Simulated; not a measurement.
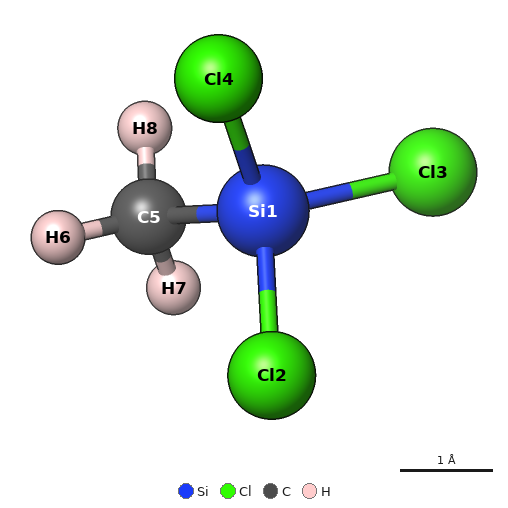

Numbered structure. The computed structure is the end point of a PBE0-D4/def2-TZVP optimisation.

List the bonds and their lengths.

```csv
bond,length (Å)
Si1–Cl2,2.039
Si1–Cl3,2.039
Si1–Cl4,2.039
Si1–C5,1.841
C5–H6,1.092
C5–H7,1.092
C5–H8,1.092
```

The PBE0-D4/def2-TZVP relaxation behind this (8 atoms in its input) needed 15 s on 8 threads of Intel Xeon at 2.5 GHz. The host was shared with other jobs. The program was a development build.
